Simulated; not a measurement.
# Layer-resolved density of states of C/Al(111)

The density of states of C/Al(111), projected onto the atoms of each layer (PBE, 6 × 6 k-points in the plane). Symbols along the top name the layers, the dashed line is the Fermi level. The brightest or darkest 1 % of values share one colour.

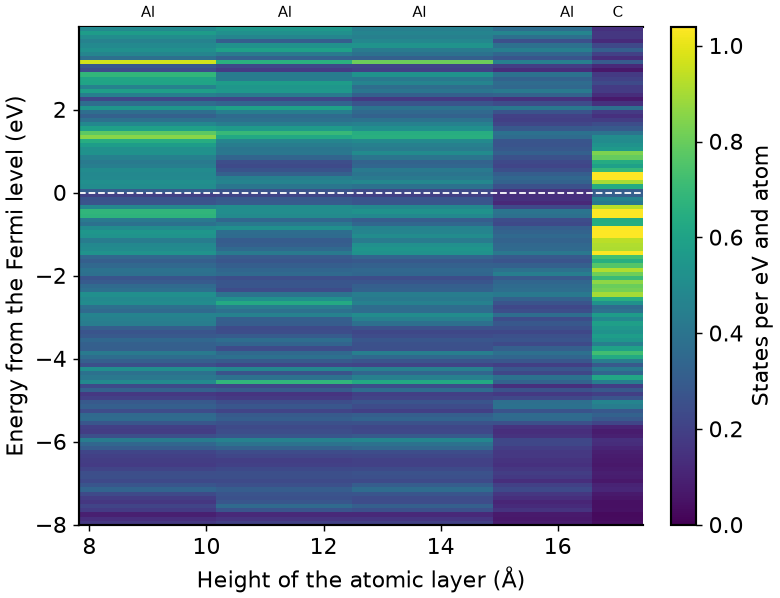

Within 1 eV of the Fermi level the C layer at 17.0 Å has the most states, 0.79 per eV and atom, and the Al layer at 16.2 Å the fewest, 0.26. There is one C atom to 14.2 Å² of surface. C sits on the upper face alone, in fcc hollows; whether it would rather sit elsewhere isn't told here. The lower face is bare.

Values given without a source come from calculations.

Cost of the run (relaxation of atoms and DOS, PBE, Al8C, 18 atoms, k-mesh 6×6×1, cutoff 420 eV): 60 s of wall time on 2 threads of Intel Xeon 6975P-C (Granite Rapids), shared host.
